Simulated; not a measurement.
A series of calculations on GeSiH5Cl2F

**1. Relaxation**

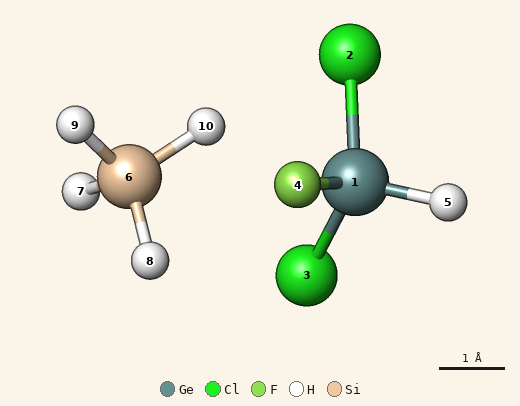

Starting structure of GeSiH₅Cl₂F. Style: ball-and-stick. Shown face on.

The run was meant to prepare an end point of a later path (reaction) calculation, from a guessed geometry; whether the relaxed structure still is that end point isn't judged here.

The calculation used an electronic-structure code, RKS PBE0-D4/def2-SVP.

The input:
```yaml
crystal:
  periodic: [false, false, false]
  atoms:
    - { symbol: Ge, position_ang: [-0.136498, -0.358174, 0.03771] }
    - { symbol: Cl, position_ang: [-0.418955, -0.865672, 2.15098] }
    - { symbol: Cl, position_ang: [1.933522, -0.495217, -0.466754] }
    - { symbol: F, position_ang: [-0.72997, 1.227962, -0.301933] }
    - { symbol: H, position_ang: [-0.948829, -1.332548, -0.814215] }
    - { symbol: Si, position_ang: [1.577344, 2.502597, 1.183341] }
    - { symbol: H, position_ang: [2.976738, 2.388177, 1.708738] }
    - { symbol: H, position_ang: [1.611593, 2.633065, -0.300505] }
    - { symbol: H, position_ang: [0.922525, 3.711812, 1.776182] }
    - { symbol: H, position_ang: [0.831329, 1.320897, 1.628356] }
basis:
  gaussian: { orbitals: def2-SVP }
hamiltonian:
  xc: pbe0
  dispersion: d4
relax:
  f_tol: 0.03
  max_steps: 50
```

Launched with:
```bash
dft run input.yaml --threads 4 --pin off --max-ram 5120MiB --backend cpu --events-out ev --progress --plain --runs-dir out
```

Q: What does the optimiser find from here?

A: The atom that moves furthest after the best rigid fit is H10 (0.54 Å). By element the largest moves are H 0.54 Å, Cl 0.41 Å, Ge 0.38 Å, Si 0.34 Å, F 0.27 Å. Near-neighbour distances that change, for instance: Ge1–Si6 3.526 → 4.244 Å, Ge1–Cl2 2.192 → 2.128 Å, Si6–H10 1.467 → 1.492 Å, Ge1–Cl3 2.135 → 2.129 Å. Bond angles that change, for instance: Cl2–Ge1–F4 111.0° → 107.0°, Cl2–Ge1–H5 108.7° → 112.1°, Cl3–Ge1–F4 110.2° → 107.1°. Over 5 accepted moves (6 points after the start) the energy falls by 5.39 kcal/mol. The largest force component goes from 0.88 to 0.01 eV/Å. The line search rejected the trial step at point 5 of the run, counted from 0.

Step by step:

```csv
step,"E − E(0), kcal/mol","largest force component, eV/Å",note
0,0.00,0.8812,
1,-4.16,0.2582,
2,-4.92,0.1664,
3,-5.19,0.3417,
4,-5.27,0.1651,
5,-4.76,0.3742,rejected
6,-5.39,0.0102,
```

Final geometry:

```xyz
10

Ge   -0.3181   -0.6556   -0.1057
Cl   -0.6381   -1.1412    1.9409
Cl    1.7663   -0.7266   -0.5354
F    -0.8244    0.9803   -0.3219
H    -1.1231   -1.5513   -1.0401
Si    1.7480    2.7629    1.3273
H     3.1857    2.8387    1.7254
H     1.6509    2.6330   -0.1534
H     1.0504    4.0069    1.7692
H     1.1212    1.5857    1.9958
```

The end point in the same view:

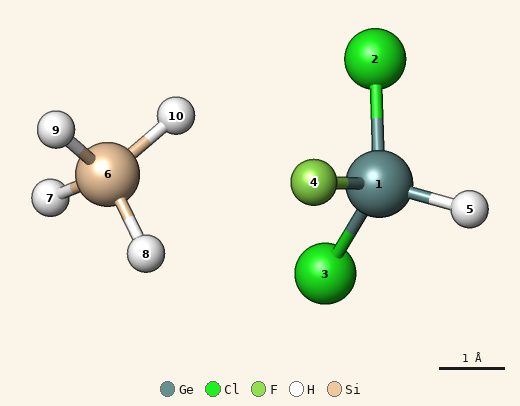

Limits of the set-up: the start holds two separate molecules, 2.5 Å apart at their closest, whose relative position is a soft coordinate.

**2. Relaxation**

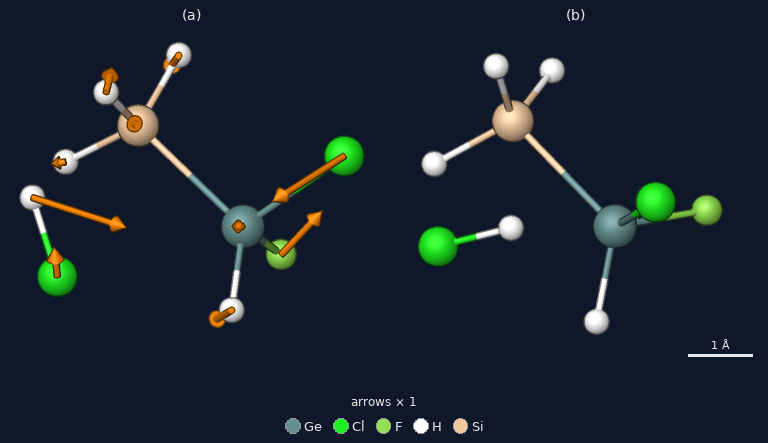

The structure of GeSiH5Cl2F before (left) and after (right) a relaxation, at one scale. The orange arrows give the displacements, at their true length.

Style: ball-and-stick. Shown at a tilt.

The run was meant to prepare an end point of a later path (reaction) calculation, from a guessed geometry; whether the relaxed structure still is that end point isn't judged here.

Computed with RKS PBE0-D4/def2-SVP.

Input
```yaml
crystal:
  periodic: [false, false, false]
  atoms:
    - { symbol: Ge, position_ang: [0.287865, 0.393491, -0.408909] }
    - { symbol: Cl, position_ang: [0.000887, -0.090393, 2.970662] }
    - { symbol: Cl, position_ang: [1.911937, -0.462816, -1.572734] }
    - { symbol: F, position_ang: [-0.771446, 1.178077, -1.549673] }
    - { symbol: H, position_ang: [-0.52756, -0.75754, 0.17246] }
    - { symbol: Si, position_ang: [1.277323, 2.129804, 0.787588] }
    - { symbol: H, position_ang: [2.29124, 1.555681, 1.725135] }
    - { symbol: H, position_ang: [1.964514, 3.005915, -0.201809] }
    - { symbol: H, position_ang: [0.272079, 2.910714, 1.570035] }
    - { symbol: H, position_ang: [0.911961, 0.869967, 3.109144] }
basis:
  gaussian: { orbitals: def2-SVP }
hamiltonian:
  xc: pbe0
  dispersion: d4
relax:
  f_tol: 0.03
  max_steps: 50
```

Launched with:
```bash
dft run input.yaml --threads 4 --pin off --max-ram 5120MiB --backend cpu --events-out ev --progress --plain --runs-dir out
```

> What changed between the two?

The energy falls by 0.266 eV in 30 accepted moves (32 points after the start). The largest force component goes from 0.93 to 0.026 eV/Å. The line search rejected the trial steps at points 13, 17 of the run, counted from 0. The forces were under the threshold at step 11 (counted from 0), but the run went on from there. The largest move after the best rigid fit is that of H10, 1.89 Å. Largest moves by element: H 1.89 Å, Cl 1.64 Å, F 1.08 Å, Si 0.39 Å, Ge 0.24 Å. Near-neighbour distances that change, for instance: Ge1–Si6 2.329 → 2.389 Å, Cl2–H10 1.331 → 1.298 Å, Ge1–Cl2 3.426 → 3.459 Å, Ge1–Cl3 2.174 → 2.192 Å. Among the angles between lasting bonds that change: Cl3–Ge1–Si6 104.6° → 108.7°, H5–Ge1–Si6 126.4° → 122.6°, F4–Ge1–Si6 105.0° → 108.7°. Among other motions, groups turn about Ge1–Si6 by about 60°. The run took 83 s on 4 threads of Arm Neoverse V1 (shared host), peak memory 0.35 GiB.

**3. Path**

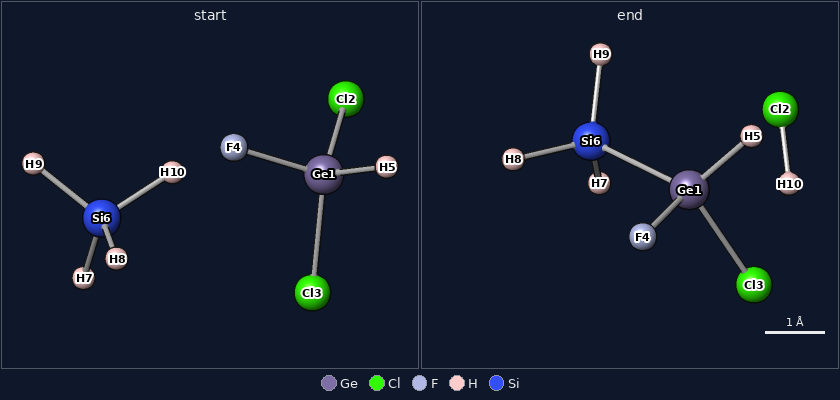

The two relaxed end points of a path for GeSiH5Cl2F, made up at the start of GeHCl2F and SiH4. A ball-and-stick model, seen at a tilt.

The calculation used an electronic-structure code, RKS PBE0-D4/def2-SVP.

Run with 5 movable images; climbing image; force threshold 0.05 eV/Å; iteration limit 60.

Start:
```xyz
10

Ge   -0.3173   -0.6577   -0.1023
Cl   -0.6368   -1.1394    1.9452
Cl    1.7671   -0.7284   -0.5321
F    -0.8245    0.9776   -0.3216
H    -1.1219   -1.5555   -1.0349
Si    1.7471    2.7647    1.3240
H     3.1849    2.8420    1.7218
H     1.6500    2.6320   -0.1565
H     1.0490    4.0092    1.7636
H     1.1211    1.5884    1.9947
```

End:
```xyz
10

Ge    0.2133    0.5765   -0.3005
Cl    0.4994   -0.0240    3.0935
Cl    1.6007   -1.1020   -0.0490
F     0.1964    0.8372   -2.0231
H    -1.1803    0.0361    0.0464
Si    1.1449    2.5055    0.7571
H     2.4177    2.1091    1.4224
H     1.4086    3.4978   -0.3279
H     0.1588    3.0548    1.7318
H     1.1595   -0.7582    2.2512
```

> Predict the minimum-energy path and its barrier.

Forward barrier 213.8 kJ/mol, backward barrier 177.5 kJ/mol, with image 2 at the top; the reaction energy is +36.3 kJ/mol. Breaking: Ge1–Cl2 (2.13 → 2.55 at the top → 3.46 Å), Si6–H10 (1.49 → 1.79 at the top → 3.59 Å). Forming: Cl2–H10 (3.25 → 1.71 at the top → 1.30 Å), Ge1–Si6 (4.24 → 2.65 at the top → 2.39 Å). The band converged in 30 iterations. The largest component of the band force went from 14 to 0.04 eV/Å. The climbing image converged on the top of the path. Its vibrational analysis gives one imaginary mode (943i cm⁻¹), as a transition state must have.

Energies of the converged images:

```tsv
image	path (Å)	E (kJ/mol)
0	0.00	0.0
1	2.31	8.0
2	4.63	213.8
3	5.83	75.1
4	7.03	50.7
5	8.24	41.1
6	9.44	36.3
```

The geometry at the top of the path:

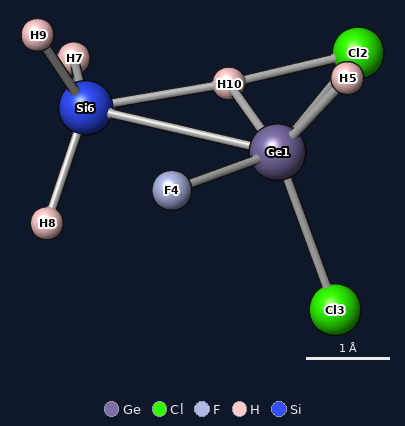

Limits of the set-up: the start holds two separate molecules, 3.0 Å apart at their closest, whose relative position is a soft coordinate.
